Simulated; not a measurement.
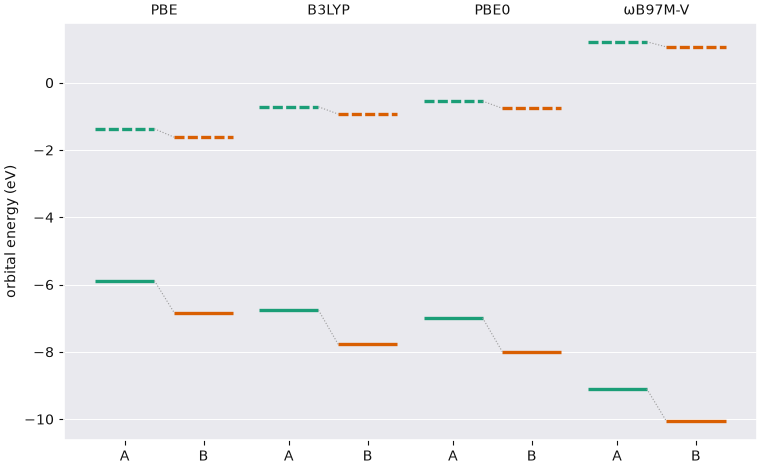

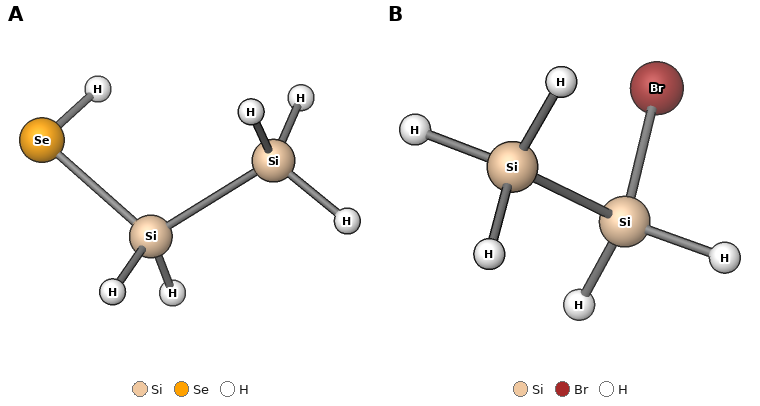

One change: A, Si₂H₆Se (SMILES [SiH3][SiH2][SeH]), becomes B, Si₂H₅Br (SMILES [SiH3][SiH2]Br). SeH on Si is replaced by Br. HOMO (solid) and LUMO (dashed) computed in def2-TZVPP at PBE0-D4/def2-TZVP geometries, both minima by their frequencies, gas phase. Empty levels above zero depend strongly on the basis.

Question: What does the change do to HOMO and LUMO?

Answer: PBE: the HOMO falls by 0.95 eV, the LUMO falls by 0.25 eV, and the separation goes from 4.51 to 5.21 eV. B3LYP: the HOMO falls by 1.01 eV, the LUMO falls by 0.22 eV, and the separation goes from 6.05 to 6.84 eV. PBE0: the HOMO falls by 1.00 eV, the LUMO falls by 0.21 eV, and the separation goes from 6.45 to 7.24 eV. ωB97M-V: the HOMO falls by 0.96 eV, the LUMO falls by 0.15 eV, and the separation goes from 10.32 to 11.13 eV.

Question: Do the functionals agree on the effect?

Answer: They agree on the direction for both levels; the HOMO shift lies between −1.01 and −0.95 eV and the LUMO shift between −0.25 and −0.15 eV, while the separations themselves differ by up to 5.9 eV between functionals.
